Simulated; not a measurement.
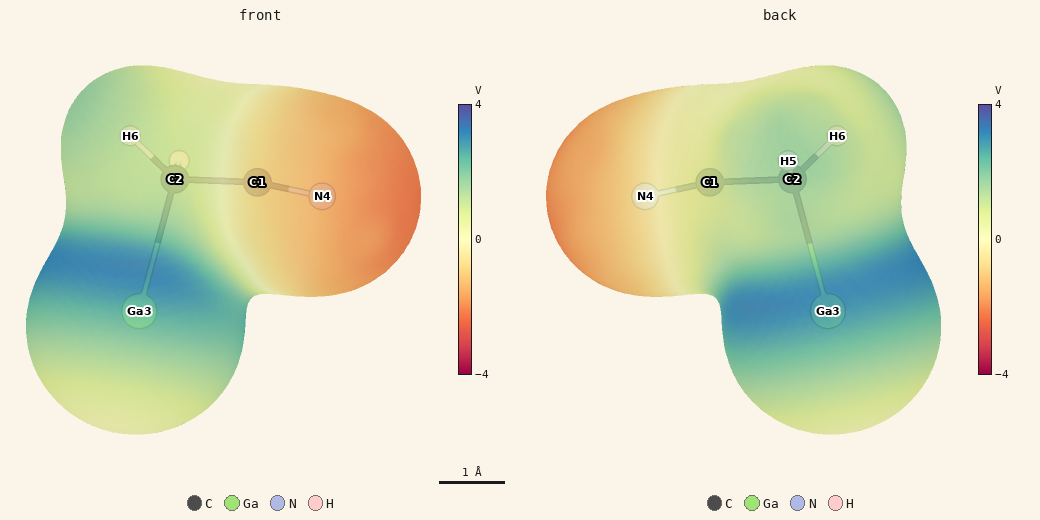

C2H2GaN (SMILES N#C[CH2][Ga]). The molecular electrostatic potential painted on the density surface at 0.004 e/bohr³, seen from the front and from behind; red is negative and blue positive.

Geometry: B3LYP-D3(BJ)/def2-SVP.

All numbers below come from isolated molecule in a Gaussian basis; Kohn-Sham density functional theory, functional PBE0.

Input file:

```
crystal:
  periodic: [false, false, false]
  atoms:
    - symbol: C
      position_ang: [-1.735322, -0.286722, -0.781322]
    - symbol: C
      position_ang: [-0.883850, -1.420085, -1.022038]
    - symbol: Ga
      position_ang: [0.280780, -0.610940, -2.631126]
    - symbol: "N"
      position_ang: [-2.332851, 0.712902, -0.723213]
    - symbol: H
      position_ang: [-1.453430, -2.310746, -1.332737]
    - symbol: H
      position_ang: [-0.261967, -1.667448, -0.146649]
basis:
  gaussian: {orbitals: def2-TZVPD}
hamiltonian: {xc: pbe0}
output: {forces: true, orbitals: {seedname: orbitals}}
```

Command:

```sh
dft run input.yaml --threads 2 --pin off --max-ram 4350MiB --events-out events.jsonl --progress --plain --runs-dir runs
```

### Which sites attract a positive test charge, and which a negative one?

A positive charge is drawn to the negative regions and a negative charge to the positive ones. The most negative region (about −2.3 V) lies over N4, the most positive (about +3.3 V) over Ga3. N4 is a likely acceptor of a hydrogen bond.

### How polar is the molecule by this calculation?

Its dipole moment is 4.71 D.

Time and hardware: the run behind this (6 atoms in its input) took 4.5 s (wall time) on 2 threads of Arm Neoverse V1. The host was shared, so the time is rough. The program was a development build.
